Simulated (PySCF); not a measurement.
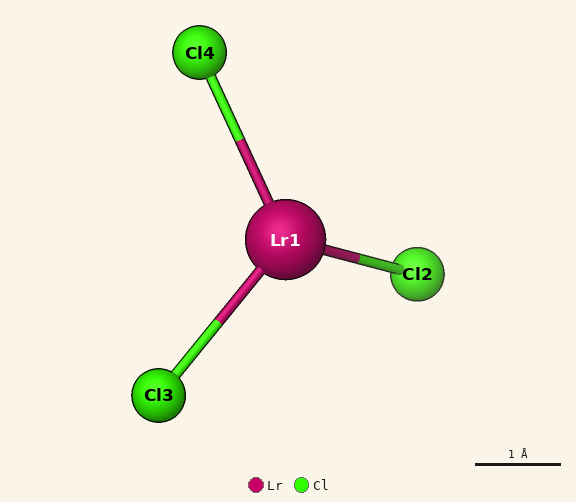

Atoms carry their numbers in the input. The species is neutral and a spin singlet. Computed geometry: PBE/RSC97/def2-SVP with core potentials optimisation.

List the bonds and their lengths.

| bond | length (Å) |
| --- | --- |
| Lr1–Cl2 | 2.428 |
| Lr1–Cl3 | 2.428 |
| Lr1–Cl4 | 2.428 |

The search tried a few shapes and spins; others may lie lower.

The run behind this (4 atoms in its input) took 68 s on 4 threads (processor not recorded).
